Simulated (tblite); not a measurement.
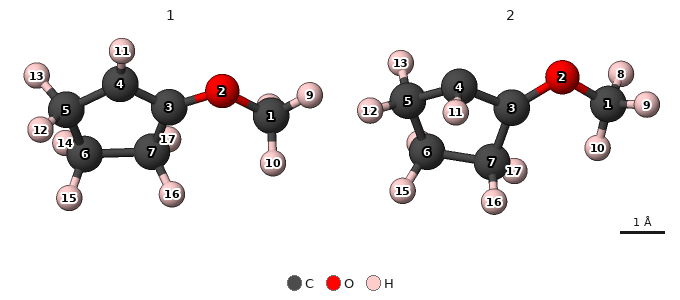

Two geometries of C₆H₁₀O (charge +1, multiplicity 2), drawn at one scale. One is the start of a relaxation, the other its converged end. A ball-and-stick model, seen from a free direction.

Method: GFN2-xTB geometry optimisation, gas phase (tblite). 

Question: Which one is relaxed?

Answer: Structure 1 is the relaxed one. H11 moves most after the best rigid fit: 1.46 Å. By element the largest moves are H 1.46 Å, C 0.47 Å, O 0.43 Å. Among the contacts that change: C3–C4 1.513 → 1.387 Å, C4–H11 1.126 → 1.076 Å, C4–C5 1.507 → 1.458 Å, O2–C3 1.348 → 1.299 Å. Among the angles between lasting bonds that change: C3–C4–H11 110.2° → 124.3°, H12–C5–H13 113.5° → 102.9°, C3–C4–C5 103.6° → 111.3°. Groups turn about C1–O2 by about 55°. The energy falls by 210.6 kJ/mol in 95 geometry steps. Cost: 0.52 s on 1 thread of Arm Neoverse V1, with other jobs on the host.
